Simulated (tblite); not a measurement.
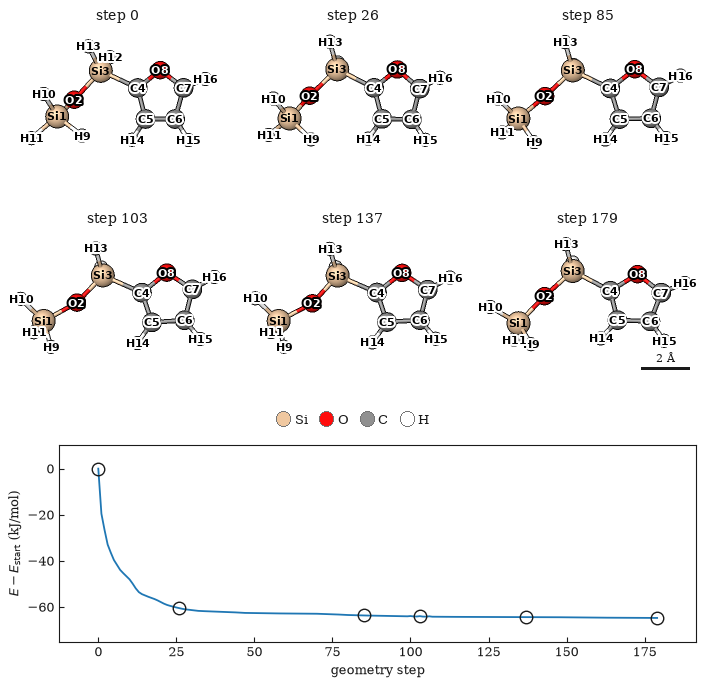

Frames of a relaxation of C$_{4}$H$_{8}$O$_{2}$Si$_{2}$, marked on the history of the run. Style: ball-and-stick. Shown at a tilt.

The calculation used GFN2-xTB geometry optimisation, gas phase (tblite). 

### What happens along the run?

After 179 geometry steps the energy has fallen by 64.8 kJ/mol. The atom that moves furthest after the best rigid fit is H10 (1.28 Å). Largest moves by element: H 1.28 Å, O 0.95 Å, C 0.62 Å, Si 0.44 Å. Near-neighbour distances that change, for instance: Si1–Si3 2.870 → 3.231 Å, O2–Si3 1.698 → 1.617 Å, Si1–O2 1.694 → 1.618 Å, C4–O8 1.310 → 1.357 Å. Bond angles that change, for instance: Si1–O2–Si3 115.6° → 175.4°, O2–Si1–H10 114.7° → 106.3°, O8–C7–H16 124.9° → 117.3°. From step 0 to 26: O2 moves most (0.49 Å), energy −60.5 kJ/mol. From step 26 to 85: H atoms move most (0.51 Å), energy −3.12 kJ/mol. From step 85 to 103: H9 moves most (0.56 Å), energy −0.32 kJ/mol. From step 103 to 137: H16 moves most (0.15 Å), energy −0.42 kJ/mol. From step 137 to 179: H9 moves most (0.54 Å), energy −0.36 kJ/mol.

```
step  E − E(0), kJ/mol
   0              0.00
   1            -19.55
   2            -26.57
   3            -32.93
   4            -36.42
   5            -39.62
   6            -41.80
   7            -43.92
   8            -45.35
   9            -46.67
  10            -48.01
  19            -57.16
  28            -61.05
  37            -62.00
  46            -62.53
  54            -62.76
  63            -62.84
  72            -63.04
  81            -63.54
  90            -63.78
  99            -64.05
 108            -64.24
 117            -64.31
 126            -64.36
 135            -64.40
 143            -64.42
 152            -64.53
 161            -64.65
 170            -64.72
 179            -64.76
```

The GFN2-xTB geometry optimisation behind this (16 atoms in its input) took 5 s on one thread of Intel Xeon at 2.5 GHz, with a peak memory of 0.18 GiB. The host was shared with other jobs.
